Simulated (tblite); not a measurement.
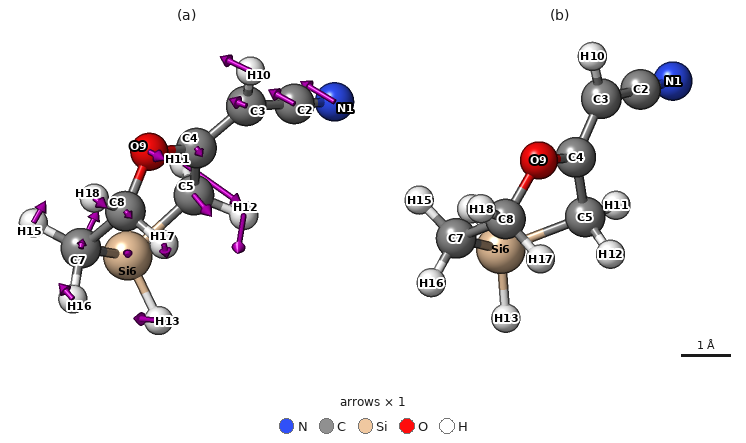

The structure of C₆H₉NOSi before (left) and after (right) a relaxation, at one scale. The purple arrows give the displacements, at their true length.

A ball-and-stick model, seen from a free direction.

Computed with GFN2-xTB geometry optimisation, gas phase (tblite 0.8.0). 

### Summarise the run.

After 126 geometry steps the energy has fallen by 0.782 eV. The atom that moves furthest after the best rigid fit is an H atom (1.54 Å). Largest moves by element: H 1.54 Å, N 0.92 Å, C 0.71 Å, O 0.47 Å, Si 0.20 Å. Among the contacts that change: C–Si 1.837 → 1.913 Å, C–H 1.137 → 1.088 Å, C–Si 1.865 → 1.911 Å, C–N 1.184 → 1.150 Å. Among the angles between lasting bonds that change: C–Si–C 110.5° → 99.6°, C–C–Si 116.3° → 108.1°, C–C–O 124.6° → 117.2°. Among other motions, torsion angles change about C–C by about 65°, C–O by about 45°, C–Si by about 45°.

Time and hardware: the GFN2-xTB geometry optimisation behind this (18 atoms in its input) took 1.8 s of wall time on one thread of Arm Neoverse N1, with a peak memory of 0.18 GiB. The host was shared with other jobs.
